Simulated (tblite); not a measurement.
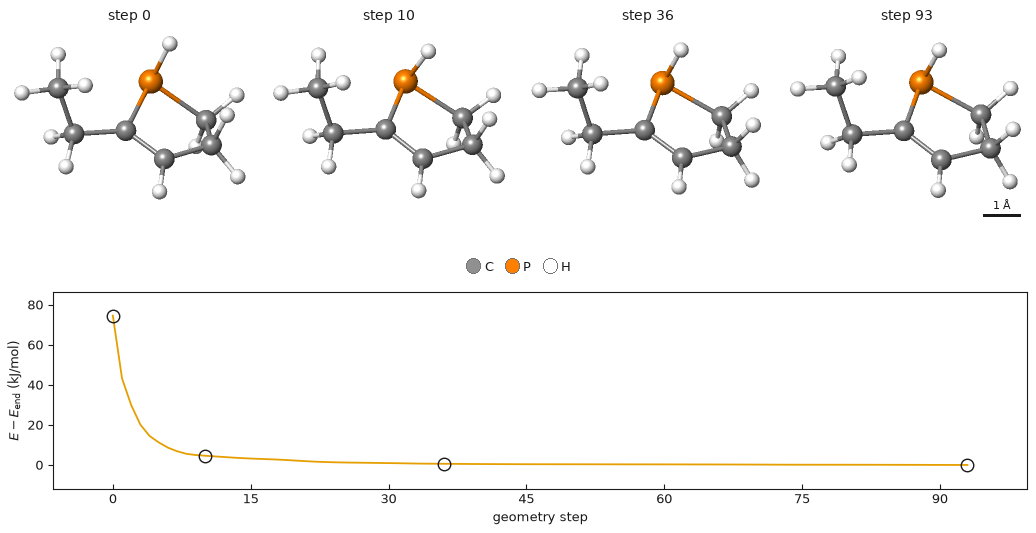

Frames of a relaxation of C6H11P, marked on the history of the run. Style: ball-and-stick. Shown at a tilt.

Level of theory: GFN2-xTB geometry optimisation, gas phase in tblite 0.8.0. 

> Describe the path.

An H atom moves most after the best rigid fit: 0.46 Å. Largest moves by element: H 0.46 Å, C 0.20 Å, P 0.20 Å. Some distances before and after: C–H 1.145 → 1.096 Å, C–H 1.129 → 1.088 Å, C–P 1.902 → 1.864 Å, C–C 1.460 → 1.497 Å. Among the angles between lasting bonds that change: C–C–P 95.2° → 107.9°, C–P–H 105.7° → 94.2°, C–P–H 105.6° → 95.6°. Over 93 geometry steps the energy falls by 74.5 kJ/mol. From step 0 to 10: an H atom moves most (0.21 Å), energy −69.9 kJ/mol. From step 10 to 36: H atoms move most (0.21 Å), energy −4.03 kJ/mol. From step 36 to 93: H atoms move most (0.19 Å), energy −0.58 kJ/mol.

| step | E − E(0), kJ/mol |
| --- | --- |
| 0 | 0.00 |
| 1 | -31.37 |
| 2 | -44.69 |
| 3 | -54.47 |
| 4 | -60.09 |
| 5 | -63.31 |
| 6 | -65.93 |
| 7 | -67.72 |
| 8 | -68.99 |
| 9 | -69.57 |
| 10 | -69.93 |
| 14 | -71.12 |
| 19 | -72.12 |
| 23 | -73.07 |
| 27 | -73.43 |
| 32 | -73.76 |
| 36 | -73.96 |
| 41 | -74.12 |
| 45 | -74.18 |
| 49 | -74.21 |
| 54 | -74.23 |
| 58 | -74.25 |
| 62 | -74.28 |
| 67 | -74.32 |
| 71 | -74.38 |
| 76 | -74.43 |
| 80 | -74.44 |
| 84 | -74.47 |
| 89 | -74.52 |
| 93 | -74.54 |

Run time: the GFN2-xTB geometry optimisation behind this (18 atoms in its input) took 0.46 s of wall time on one thread of Arm Neoverse V2, with a peak memory of 0.18 GiB. The host was shared, so the time is rough.
